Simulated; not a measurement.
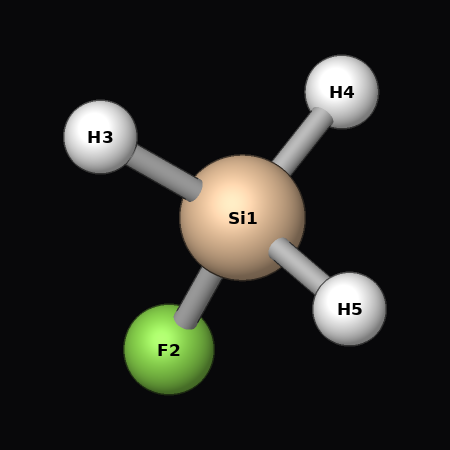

The questions are on Mulliken charges. The computed structure is the end point of a PBE0-D4/def2-TZVP optimisation. No frequency run is at hand to confirm it as a minimum. Method: RKS PBE0-D4/def2-TZVP.

List the Mulliken charges.

```tsv
atom	value (e)
Si1	0.41
F2	−0.32
H3	−0.03
H4	−0.03
H5	−0.03
```

Mulliken values depend strongly on the basis set and can even reverse the polarity of a bond.

The PBE0-D4/def2-TZVP relaxation behind this (5 atoms in its input) needed 1.2 s of wall time on 4 threads of Intel Xeon 6975P-C. The host was shared, and the program was a development build.
